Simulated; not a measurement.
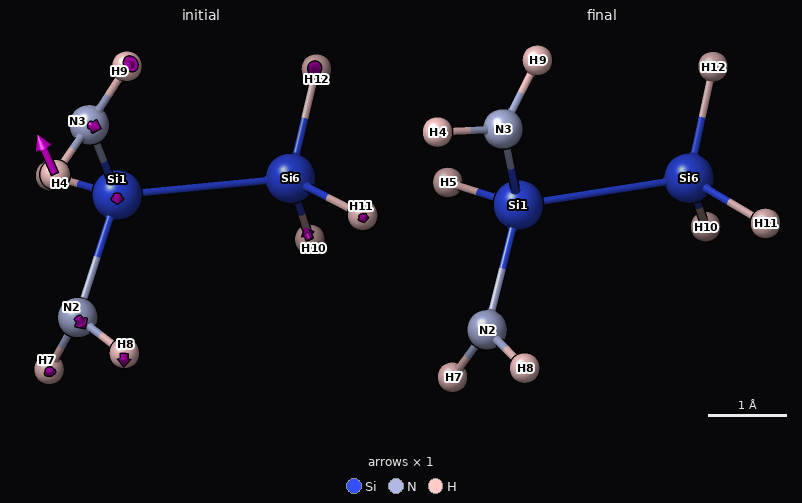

The structure of Si2N2H8 before (left) and after (right) a relaxation, at one scale. The purple arrows give the displacements, at their true length.

Style: ball-and-stick. Shown at a tilt.

The run was meant to prepare an end point of a later path (reaction) calculation, from a guessed geometry; whether the relaxed structure still is that end point isn't judged here.

These are results of UHF/6-31G* in the program, not measurements.

The input:
```yaml
crystal:
  periodic: [false, false, false]
  atoms:
    - { symbol: Si, position_ang: [-0.244942, 0.490467, -0.377659] }
    - { symbol: "N", position_ang: [0.788282, 1.592424, 0.566761] }
    - { symbol: "N", position_ang: [0.877666, 0.166072, -1.624985] }
    - { symbol: H, position_ang: [1.670261, 0.760333, -1.439969] }
    - { symbol: H, position_ang: [-1.423534, 1.295631, -0.761535] }
    - { symbol: Si, position_ang: [-1.022437, -1.457315, 0.704011] }
    - { symbol: H, position_ang: [0.351092, 2.326616, 1.086332] }
    - { symbol: H, position_ang: [1.523206, 1.19068, 1.11488] }
    - { symbol: H, position_ang: [1.075441, -0.677874, -2.112085] }
    - { symbol: H, position_ang: [-2.005511, -1.117255, 1.757971] }
    - { symbol: H, position_ang: [0.092588, -2.196149, 1.342037] }
    - { symbol: H, position_ang: [-1.681913, -2.37363, -0.255559] }
magnetization:
  spin_polarized: true
basis:
  gaussian: { orbitals: "6-31G*" }
hamiltonian:
  xc: hf
relax:
  f_tol: 0.03
  max_steps: 50
```

Run as
```bash
dft run input.yaml --threads 2 --pin off --max-ram 3072MiB --backend cpu --events-out ev --progress --plain --runs-dir out
```

Q: What changed between the two?

A: The atom that moves furthest after the best rigid fit is H4 (0.60 Å). Largest moves by element: H 0.60 Å, N 0.22 Å, Si 0.16 Å. Near-neighbour distances that change, for instance: Si1–N2 1.782 → 1.722 Å, Si1–N3 1.709 → 1.723 Å, N3–H4 1.008 → 0.999 Å, Si1–H5 1.478 → 1.484 Å. Bond angles that change, for instance: Si1–N3–H4 105.7° → 120.2°, N2–Si1–N3 97.1° → 107.6°, Si1–N3–H9 130.5° → 121.9°. The energy falls by 6.51 kcal/mol in 8 accepted moves (11 points after the start). The largest force component goes from 0.93 to 0.03 eV/Å. The line search rejected the trial steps at points 2, 5, 9 of the run, counted from 0.

The run behind this (12 atoms in its input) took 15 s of wall time on 2 threads of AMD EPYC 7B13 (Zen 3), with a peak memory of 0.22 GiB. The host was shared with other jobs. The program was a development build.
